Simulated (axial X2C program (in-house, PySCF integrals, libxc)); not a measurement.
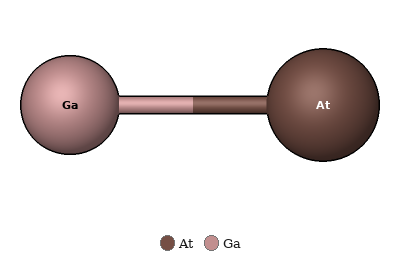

*The molecule at the reference distance of 2.714 Å.*

## Relativistic diatomic calculation, with input and output: AtGa

System: AtGa, single determinant with Ω = 0.
Method: PBE, two-component X2C with atomic mean-field Coulomb and Gaunt terms, At dyall-v2z, Ga dyall-v2z (cores contracted) (axial X2C program (in-house, PySCF integrals, libxc)).

Input file:
```
{"zs": [85, 31], "q": 0, "bas": ["dyall-v2z", "dyall-v2z"], "levels": ["PBE0", "HF", "PBE", "B97-3"], "cc": false, "r0": 2.71, "npts": 10, "nst": 2, "ntry": 6, "opt": {"nrad": 45, "nth": 14}}
```

The line is the task of a batch: nuclear charges, charge, bases, the levels to run, a first guess of the distance and further settings. This report covers PBE with spin-orbit coupling. The log is that of the reference distance 2.714 Å.

Hardware: 1 thread of Arm Neoverse N1, 16 GiB of memory available, shared host.

Launched within a batch (the task file carries these settings):
```bash
python <driver script> task.json out
```

Log:
```
two-component X2C + atomic mean field  PBE
basis functions 182  fitting functions 1105  grid points 1232
iter        total energy     max residual
   1     -24828.163758000     2.96e-01
   2     -24828.168488543     1.48e-02
   3     -24828.163536275     2.86e-02
   4     -24828.170225367     2.24e-03
   5     -24828.170157949     1.88e-03
   6     -24828.170323922     2.32e-04
   7     -24828.170324274     3.47e-05
   8     -24828.170324332     8.54e-06
   9     -24828.170324336     1.03e-06
  10     -24828.170324336     7.93e-07
converged
one-electron -34941.49091808  Coulomb 10120.48329690  exact exchange 0.00000000  xc functional -497.32175769  nuclear repulsion 513.77374752  atomic mean-field constant -23.61469298
```

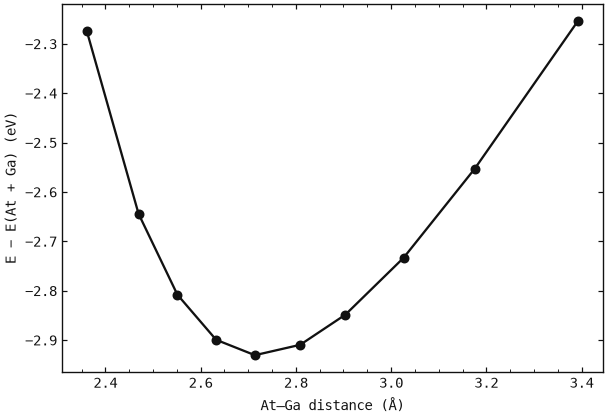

*Energy at 10 bond lengths, for one set of occupations held fixed; the line joins the points.*

A polynomial of degree 6 through 9 points gives rₑ = 2.725 Å, ωₑ = 186.6 cm⁻¹, ωₑxₑ = 1.0 cm⁻¹ and Bₑ = 0.04375 cm⁻¹. The minimum lies 2.93 eV below At + Ga, each computed as one determinant at the same level.

Outcome:

| quantity | value |
| --- | --- |
| outcome | converged |
| bond length rₑ | 2.725 Å |
| ωₑ | 186.6 cm⁻¹ |
| energy at the minimum | −24828.17034 hartree |
| depth below the fragments | 2.93 eV |
| wall time | 1.6 s |
| peak memory | 0.34 GiB |

What is odd here:

This input holds a deliberate oddity: coarse grid (nrad = 45.0) (nth = 14.0). The program ran to the end. Its numbers are those of the input as typed; this run alone doesn't show how far the oddity moves them.
